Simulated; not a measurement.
TiO2: single-point calculation

TiO2 (slab, 6 atoms in the cell), computed with DFT PBE+D3(BJ), scalar-relativistic, plane waves, PAW, PAW set soft_1, no spin polarisation.

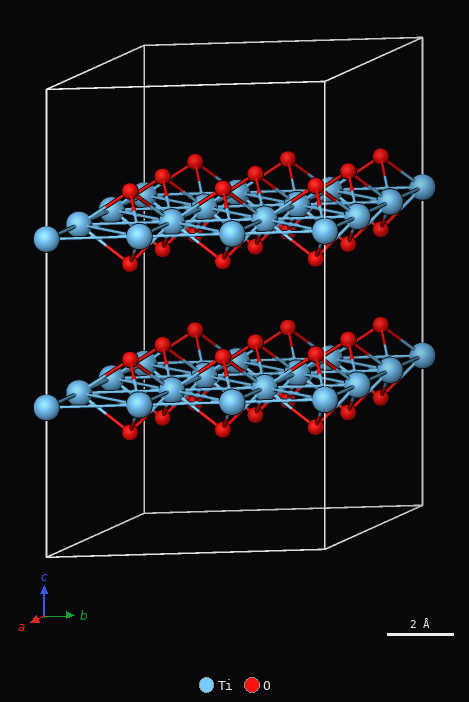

**Figure 1.** The structure as given in the input (ball-and-stick view of the 3 × 3 repeat of the cell, with the vacuum cut short, seen slightly off an axis). An atom can appear more than once, as a periodic image.

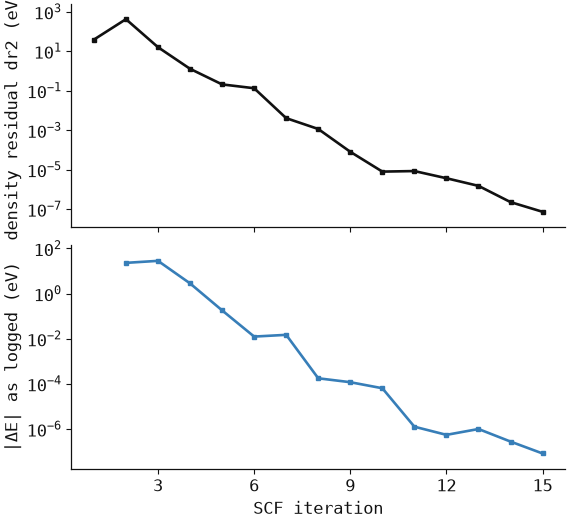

**Figure 2.** Convergence of the self-consistent field: density residual dr2 and size of the energy change against the SCF iteration. The residual comes down, with one marked jump up, by a factor of about 10, at step 2.

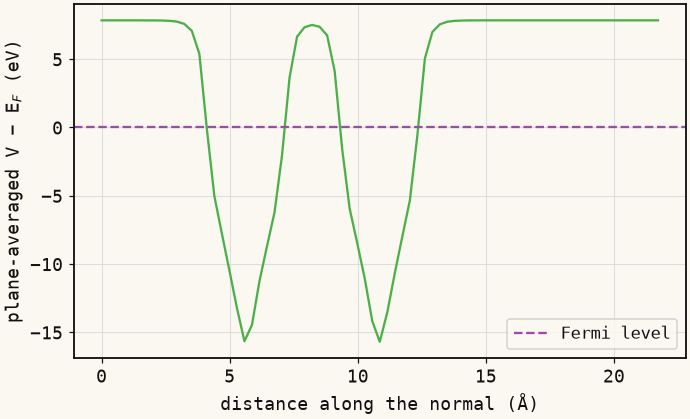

**Figure 3.** Plane average of the electrostatic potential energy of an electron across the cell, from the Fermi level. The vacuum level lies 7.84 eV above the Fermi level.

The input and output of the run follow.

**The input**
```yaml
crystal:
  lattice:
    - [2.8697746729, 0.0, 0.0]
    - [-1.4348873364, 2.4852977699, 0.0]
    - [0.0, 0.0, 22.0087359744]
  atoms:
    - { symbol: Ti, position: [0.0, 0.0, 0.2556795629] }
    - { symbol: O, position: [0.3333333333, 0.6666666667, 0.3068948619] }
    - { symbol: O, position: [0.3333333333, 0.6666666667, 0.2044642639] }
    - { symbol: Ti, position: [0.0, 0.0, 0.492147845] }
    - { symbol: O, position: [0.3333333333, 0.6666666667, 0.543363144] }
    - { symbol: O, position: [0.3333333333, 0.6666666667, 0.440932546] }
basis:
  ecutwfc: 420
kpoints:
  mp_grid: { grid: [9, 9, 1] }
hamiltonian:
  xc: pbe
  pseudopotentials: { kind: paw, paw: { folder: soft_1 } }
  dispersion: d3bj
scf:
  occupations: { method: gaussian, width: 0.05 }
output:
  forces: true
  eigenvalues: true
efield:
  axis: 3
  dipole_correction: true
  ramp_width: 0.04
```

Run as:
```bash
dft run input.yaml --threads 1 --pin off --max-ram 3072MiB --backend cpu --events-out ev --progress --plain --runs-dir out
```

**The program's output**
```
Engine: dft, x86_64-unknown-linux-gnu
Pseudopotentials: kind: paw
Pseudopotential: Ti, paw, valence charge 12, recommended cutoff 420 eV (normal), [file]
Pseudopotential: O, paw, valence charge 6, recommended cutoff 420 eV (normal), [file]
Functional definition: PBE
  parameter kappa = 0.804
  parameter beta = 0.06672455060314922
  exchange = pbe_x(kappa = kappa, mu = beta*pi^2/3)
  correlation = pbe_c(beta = beta)
Crystal: 6 atoms, lattice volume = 156.972 Å³
Basis set: ecut = 420 eV, 3085 PW (Γ), exchange–correlation on 40×40×300 points (8 copies of the dense FFT grid, shifted against one another)
Bands: 30, of which v1, the nominal top of the filled ones, is band 24 counted from 1 (23 counted from 0)
Symmetry: 6 space group operations
k-points: 12 of 81 (time reversal used)
Non-local potential: Ti, projectors of the file, l = 0: 3, l = 1: 2, l = 2: 3, l = 3: 1
Non-local potential: O, projectors of the file, l = 0: 2, l = 1: 2, l = 2: 1
PAW form: soft (Blöchl's): semilocal exchange-correlation on the pseudo side does not see the compensation charge
PAW one-centre angular grid: Ti, 590 points (default); XC on 64 Gauss nodes
PAW one-centre angular grid: O, 110 points (default); XC on 64 Gauss nodes
Initial density: superposition of atomic densities (neutral atoms: chi_scale 0, normalization atom)
Initial wavefunctions: pseudopotential atomic-orbital guess
Functional: x = pbe(κ = 0.804, μ = 0.2195149727645171), c = pbe(β = 0.06672455060314922)
SCF iter   1: F=—  HF=-7283.111756 eV  |F-HF|=—  |Δ(HF+E_count)|=         —  Δρ=1.48e-1  dr2=3.84e1  ethr=3.10e-3  p=0.000 e·Å  D=2.63e-8 V/Å  ΔV_dip=-0.00 eV  dr2_dipole=2.85e-8  V_vac-E_F(+/−)=9.82/9.82 eV  ⟨swp⟩=6.6  Hψ=1742  notcnv=0
efield: sawtooth ramp at fractional position 0.8539 (placed from the atoms, in the widest stretch of the axis that holds none; the zero of the levels goes with the place), width 0.0400; the density the first Hamiltonian is built on has a dipole p = 0.000 e·Å; the dipole correction subtracts the counter field D = 2.63e-8 V/Å, which shifts the + side's vacuum level by -0.00 eV against the − side's; the planar-averaged density in the ramp window peaks in size at 7.6e-7 e/Å³
preconditioner: auto → none  [insulator: Δε(μ)=4.454 eV  Ē_g=12.371 eV  σ=0.050 eV  W_gap=1.00  n_scr=14 (ndim 8)  ℏωp=16.8 eV  f_vac=0.532  D(μ)=0.00/eV (n_scr^D=0)  ε∞_Penn≈2.8]
SCF iter   2: F=—  HF=-7306.030947 eV  |F-HF|=—  |Δ(HF+E_count)|=    2.29e1  Δρ=4.51e-1  dr2=4.16e2  ethr=3.10e-3  p=-0.000 e·Å  D=-1.28e-4 V/Å  ΔV_dip=0.00 eV  dr2_dipole=3.24e-5  V_vac-E_F(+/−)=9.96/9.96 eV  ⟨swp⟩=5.6  Hψ=1316  notcnv=0  defer=23  recentre
preconditioner: auto → LDOS  [insulator: Δε(μ)=0.282 eV  Ē_g=7.757 eV  σ=0.050 eV  W_gap=0.56  n_scr=14 (ndim 8)  ℏωp=16.8 eV  f_vac=0.549  D(μ)=4.30/eV (n_scr^D=14)  ε∞_Penn≈5.7  β→1.0]
SCF iter   3: F=—  HF=-7277.954534 eV  |F-HF|=—  |Δ(HF+E_count)|=    2.81e1  Δρ=9.13e-2  dr2=1.59e1  ethr=3.10e-3  p=0.000 e·Å  D=3.11e-4 V/Å  ΔV_dip=-0.01 eV  dr2_dipole=4.32e-7  V_vac-E_F(+/−)=8.64/8.65 eV  ⟨swp⟩=5.0  Hψ=1196  notcnv=0  defer=23
SCF iter   4: F=—  HF=-7275.136062 eV  |F-HF|=—  |Δ(HF+E_count)|=    2.82e0  Δρ=2.48e-2  dr2=1.28e0  ethr=3.10e-3  p=0.000 e·Å  D=1.40e-4 V/Å  ΔV_dip=-0.00 eV  dr2_dipole=2.66e-6  V_vac-E_F(+/−)=7.63/7.63 eV  ⟨swp⟩=3.9  Hψ=927  notcnv=0  defer=22
SCF iter   5: F=—  HF=-7274.956263 eV  |F-HF|=—  |Δ(HF+E_count)|=   1.80e-1  Δρ=9.28e-3  dr2=2.08e-1  ethr=2.68e-3  p=0.003 e·Å  D=3.36e-3 V/Å  ΔV_dip=-0.07 eV  dr2_dipole=6.47e-4  V_vac-E_F(+/−)=7.64/7.72 eV  ⟨swp⟩=3.0  Hψ=599  notcnv=0  defer=23
SCF iter   6: F=—  HF=-7274.943871 eV  |F-HF|=—  |Δ(HF+E_count)|=   1.24e-2  Δρ=6.79e-3  dr2=1.33e-1  ethr=4.34e-4  p=-0.000 e·Å  D=-3.48e-4 V/Å  ΔV_dip=0.01 eV  dr2_dipole=2.77e-4  V_vac-E_F(+/−)=7.89/7.88 eV  ⟨swp⟩=4.3  Hψ=634  notcnv=0  defer=25
SCF iter   7: F=—  HF=-7274.929062 eV  |F-HF|=—  |Δ(HF+E_count)|=   1.48e-2  Δρ=1.52e-3  dr2=4.07e-3  ethr=2.77e-4  p=0.001 e·Å  D=1.31e-3 V/Å  ΔV_dip=-0.03 eV  dr2_dipole=4.13e-6  V_vac-E_F(+/−)=7.80/7.82 eV  ⟨swp⟩=2.3  Hψ=511  notcnv=0  defer=21
SCF iter   8: F=—  HF=-7274.928885 eV  |F-HF|=—  |Δ(HF+E_count)|=   1.76e-4  Δρ=7.78e-4  dr2=1.15e-3  ethr=8.47e-6  p=0.001 e·Å  D=9.08e-4 V/Å  ΔV_dip=-0.02 eV  dr2_dipole=3.10e-5  V_vac-E_F(+/−)=7.84/7.86 eV  ⟨swp⟩=3.0  Hψ=723  notcnv=0  defer=21
SCF iter   9: F=—  HF=-7274.928768 eV  |F-HF|=—  |Δ(HF+E_count)|=   1.18e-4  Δρ=2.44e-4  dr2=8.06e-5  ethr=2.39e-6  p=0.001 e·Å  D=9.18e-4 V/Å  ΔV_dip=-0.02 eV  dr2_dipole=1.67e-6  V_vac-E_F(+/−)=7.84/7.86 eV  ⟨swp⟩=2.5  Hψ=507  notcnv=0  defer=21
SCF iter  10: F=—  HF=-7274.928704 eV  |F-HF|=—  |Δ(HF+E_count)|=   6.37e-5  Δρ=4.84e-5  dr2=8.01e-6  ethr=1.68e-7  p=0.001 e·Å  D=7.20e-4 V/Å  ΔV_dip=-0.02 eV  dr2_dipole=1.10e-6  V_vac-E_F(+/−)=7.84/7.85 eV  ⟨swp⟩=2.8  Hψ=683  notcnv=0  defer=21
SCF iter  11: F=—  HF=-7274.928705 eV  |F-HF|=—  |Δ(HF+E_count)|=   1.26e-6  Δρ=3.49e-5  dr2=8.54e-6  ethr=1.67e-8  p=0.001 e·Å  D=7.13e-4 V/Å  ΔV_dip=-0.02 eV  dr2_dipole=4.21e-6  V_vac-E_F(+/−)=7.84/7.85 eV  ⟨swp⟩=2.2  Hψ=493  notcnv=0  defer=21
SCF iter  12: F=—  HF=-7274.928705 eV  |F-HF|=—  |Δ(HF+E_count)|=   5.48e-7  Δρ=1.56e-5  dr2=3.70e-6  ethr=1.67e-8  p=0.000 e·Å  D=5.54e-4 V/Å  ΔV_dip=-0.01 eV  dr2_dipole=1.50e-6  V_vac-E_F(+/−)=7.84/7.85 eV  ⟨swp⟩=1.3  Hψ=348  notcnv=0  defer=21
SCF iter  13: F=—  HF=-7274.928704 eV  |F-HF|=—  |Δ(HF+E_count)|=   9.95e-7  Δρ=1.50e-5  dr2=1.52e-6  ethr=7.72e-9  p=0.000 e·Å  D=3.23e-4 V/Å  ΔV_dip=-0.01 eV  dr2_dipole=5.77e-7  V_vac-E_F(+/−)=7.84/7.85 eV  ⟨swp⟩=2.0  Hψ=461  notcnv=0  defer=21
SCF iter  14: F=—  HF=-7274.928704 eV  |F-HF|=—  |Δ(HF+E_count)|=   2.76e-7  Δρ=8.12e-6  dr2=2.29e-7  ethr=3.16e-9  p=0.000 e·Å  D=8.81e-5 V/Å  ΔV_dip=-0.00 eV  dr2_dipole=8.49e-8  V_vac-E_F(+/−)=7.84/7.85 eV  ⟨swp⟩=2.0  Hψ=481  notcnv=0  defer=21
SCF iter  15: F=-7274.928704 eV  HF=-7274.928704 eV  |F-HF|=6.12e-8  |Δ(HF+E_count)|=   8.20e-8  Δρ=4.53e-6  dr2=7.40e-8  ethr=2.08e-10  p=0.000 e·Å  D=4.55e-6 V/Å  ΔV_dip=-0.00 eV  dr2_dipole=1.42e-10  V_vac-E_F(+/−)=7.84/7.85 eV  ⟨swp⟩=13.6  Hψ=1943  notcnv=0
SCF 1 converged in 15 iterations: F = -7274.928704 eV  dr2 = 7.40e-8
  greatest PAW one-centre occupation: 0.999 electrons in one spin orbital (limit 2), on the Ti atom at site 3 (counted from 0), in its partial waves of l = 0
SCF converged after 15 iterations
Free energy (F): -7274.928704 eV
Harris-Foulkes:  -7274.928704 eV  (|F-HF|=6.12e-8)
Internal energy: -7274.928704 eV  (E = F + TS)
E sigma→0 (E₀):  -7274.928704 eV
Fermi energy:    -0.929254 eV
Dipole field:    D = -0.000014 V/Å  (p = -0.000012 e·Å, saw-weighted, corrected)
Work function:   Φ+ = 7.8447 eV   Φ− = 7.8444 eV
Levels:          The Fermi level and band energies are counted from a zero that moves with the ramp; work functions are not
--- Per-component energies (eV) ---
  E_band       = -894.178042
  E_kinetic    = 1231.410769
  E_local      = -38789.557813  (includes V_loc(G=0)·N_el)
  E_nonlocal   = 325.045228
  E_hartree    = 18754.763343
  E_xc         = -519.927000
  E_vxc        = -657.898614  (∫ρ·V_xc dr)
  E_paw        = -2729.680785  (= ΣΔE_a)
  E_vpaw       = -512.685953  (= ΣTr[D̂ρ^β])
  E_aug_tail   = 0.002886  (compensation charges beyond the density's cutoff)
  E_efield     = 0.000000  (sawtooth field / dipole correction)
  E_vefield    = 0.000000  (∫n·V_field dr)
  E_ewald      = 14454.037953
  E_disp       = -1.023284  (pairwise vdW)
  E_smearing   = -0.000000  (= −TS)
  E_closure    = -0.000000  (closes the sum)
  Σ components = -7274.928704   (vs F -7274.928704, Δ=0.00e0)
--- Forces (eV/Å), atoms counted from 1 ---
  atom   1  Ti    -0.00000000     0.00000000     0.05209660
  atom   2  O     -0.00000000     0.00000000    -0.04631692
  atom   3  O     -0.00000000     0.00000000    -0.00920909
  atom   4  Ti    -0.00000000     0.00000000    -0.05211502
  atom   5  O     -0.00000000     0.00000000     0.00920577
  atom   6  O     -0.00000000     0.00000000     0.04636697
  max |Σ_I F_I| component: 2.83e-5 eV/Å
--- Band table (eV; the first three rows and the last of 12) ---
  k-point 0: bands = ["-58.3190", "-58.3190", "-34.5283", "-34.5280", "-34.2987", "-34.2987", "-34.2986", "-34.2986", "-19.6065", "-19.5646", "-17.8013", "-17.7358", "-6.2834", "-5.9726", "-4.5446", "-4.5446", "-4.5335", "-4.5335", "-3.2114", "-3.2114", "-3.1943", "-3.1943", "-2.1750", "-1.5959", "1.4600", "1.6225", "2.6183", "2.6183", "2.6319", "2.6319"]
  k-point 1: bands = ["-58.3063", "-58.3063", "-34.5068", "-34.5065", "-34.3902", "-34.3901", "-34.3164", "-34.3163", "-19.4737", "-19.4323", "-17.8151", "-17.7525", "-6.1337", "-5.8257", "-4.8071", "-4.7907", "-4.3935", "-4.3814", "-3.5394", "-3.4603", "-3.3955", "-3.3778", "-1.9930", "-1.5020", "1.1017", "1.1859", "2.5225", "2.5645", "2.5808", "2.5997"]
  k-point 2: bands = ["-58.2741", "-58.2740", "-34.6163", "-34.6162", "-34.4517", "-34.4515", "-34.3610", "-34.3609", "-19.1436", "-19.1041", "-17.8506", "-17.7952", "-5.9717", "-5.7595", "-5.0921", "-4.9779", "-4.1178", "-4.0091", "-4.0058", "-3.9887", "-3.8084", "-3.7907", "-1.8836", "-1.4811", "0.3621", "0.4093", "2.4631", "2.4802", "2.5814", "2.6669"]
  k-point 11: bands = ["-58.1956", "-58.1956", "-34.8941", "-34.8940", "-34.7185", "-34.7185", "-34.3173", "-34.3172", "-18.3772", "-18.3444", "-17.9139", "-17.8750", "-6.1352", "-6.0918", "-4.8072", "-4.8056", "-4.7808", "-4.7505", "-4.7353", "-4.5374", "-3.4043", "-3.3214", "-2.2261", "-1.9167", "-0.2594", "-0.2535", "1.3790", "1.3890", "3.3021", "3.3591"]
```

**Results in brief**

```json
{"quantity": "outcome", "value": "converged"}
{"quantity": "electrons treated", "value": "48"}
{"quantity": "free energy", "value": "−7274.9287 eV"}
{"quantity": "work function, top face", "value": "7.84 eV"}
{"quantity": "work function, bottom face", "value": "7.84 eV"}
{"quantity": "Fermi energy", "value": "−0.929 eV"}
{"quantity": "gap on the k-point mesh", "value": "1.03 eV"}
{"quantity": "work function (upper face)", "value": "7.84 eV"}
{"quantity": "largest force (length of the vector)", "value": "0.052 eV/Å"}
{"quantity": "hardware", "value": "1 thread of Intel Xeon @ 2.70GHz, 189 GiB of memory available, shared host"}
{"quantity": "wall time", "value": "14 s"}
{"quantity": "peak memory", "value": "0.38 GiB"}
```
